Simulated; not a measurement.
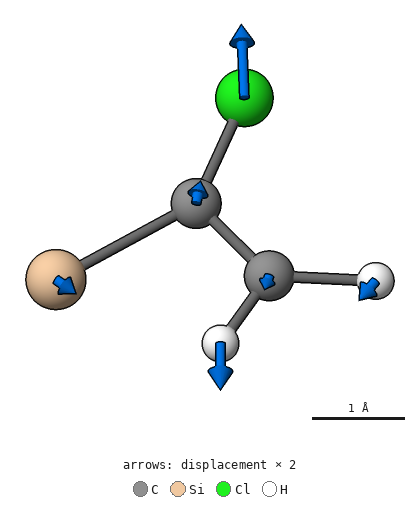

This is a relaxation of C2H2ClSi (charge +1). The starting structure is drawn; blue arrows show the displacements, 2 times their true length. The two geometries are superimposed by the best rigid fit.

Style: ball-and-stick. Shown at a tilt.

It is one of the separated reactants of a reaction.

These are results of an electronic-structure code, RKS PBE-D4/def2-SVP, not measurements.

Input
```yaml
crystal:
  periodic: [false, false, false]
  atoms:
    - {symbol: C, position_ang: [0.159663, 0.565673, 0.074421]}
    - {symbol: Si, position_ang: [-1.702632, -0.781999, -0.395469]}
    - {symbol: C, position_ang: [0.040545, -0.636547, -0.039873]}
    - {symbol: Cl, position_ang: [1.199449, -1.384505, 0.131720]}
    - {symbol: H, position_ang: [1.039370, 1.308924, 0.303146]}
    - {symbol: H, position_ang: [-0.736394, 0.928454, -0.073945]}
basis:
  gaussian: {orbitals: def2-SVP}
total_charge: 1
hamiltonian: {xc: pbe, dispersion: d4}
relax: {f_tol: 0.03, max_steps: 250}
```

Command:
```bash
dft run in.yaml --threads 2 --pin off --events-out ev --progress --plain --max-ram 4352MiB
```

> What happened in the run?

After 7 geometry steps the energy has fallen by 110.1 kcal/mol. The largest force component goes from 17 to 0.02 eV/Å. Cl4 moves most after the best rigid fit: 0.46 Å. Largest moves by element: Cl 0.46 Å, H 0.29 Å, Si 0.15 Å, C 0.14 Å. Near-neighbour distances that change, for instance: C1–Cl4 2.211 → 2.755 Å, C3–Cl4 1.390 → 1.674 Å, C1–H6 0.978 → 1.142 Å, C1–C3 1.214 → 1.367 Å. Bond angles that change, for instance: C1–C3–Si2 101.3° → 85.3°, C3–C1–H6 105.3° → 120.2°, C1–C3–Cl4 116.1° → 129.7°. Cost: 9.5 s on 2 threads of Arm Neoverse V2, with other jobs on the host.
